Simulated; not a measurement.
# The crystal structure of ZnBr₂

ZnBr₂ in the orthorhombic space group Pmn2₁, with a = 3.632 Å, b = 7.205 Å and c = 6.172 Å. This is the relaxed structure, by PBEsol.

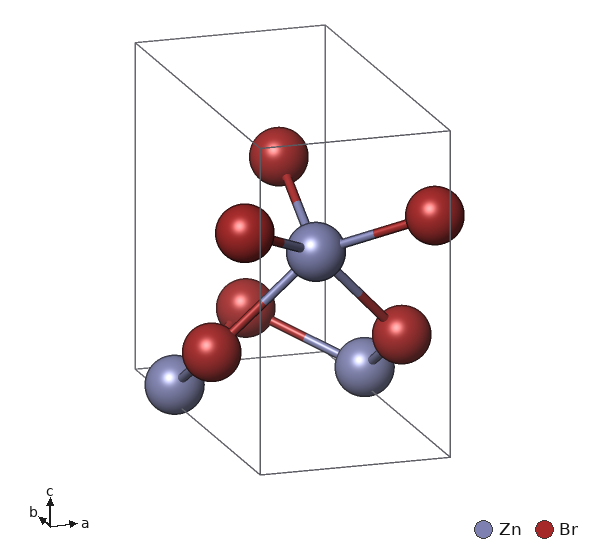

The picture shows more atoms than one cell owns: a corner is shared by eight cells, an edge by four and a face by two. That gives:

```
element      place  drawn  share of each  atoms
     Zn  on a face      2            1/2      1
     Zn     inside      1              1      1
     Br  on a face      4            1/2      2
     Br     inside      2              1      2
```

So the cell holds 2 Zn and 4 Br, which is two formula units of ZnBr₂.

Its volume is 161.52 Å³ and the atoms in it weigh 450.38 u, so the density is 450.38 × 1.6605 / 161.52 = 4.63 g/cm³.

The structure was constructed for the calculation and doesn't come from an experiment.

Measured cost: 43 s on 8 threads of Intel Xeon 6975P-C (Granite Rapids), shared host (cell relaxation, PBEsol, ZnBr2, 6 atoms, k-mesh 4×4×6, cutoff 420 eV).
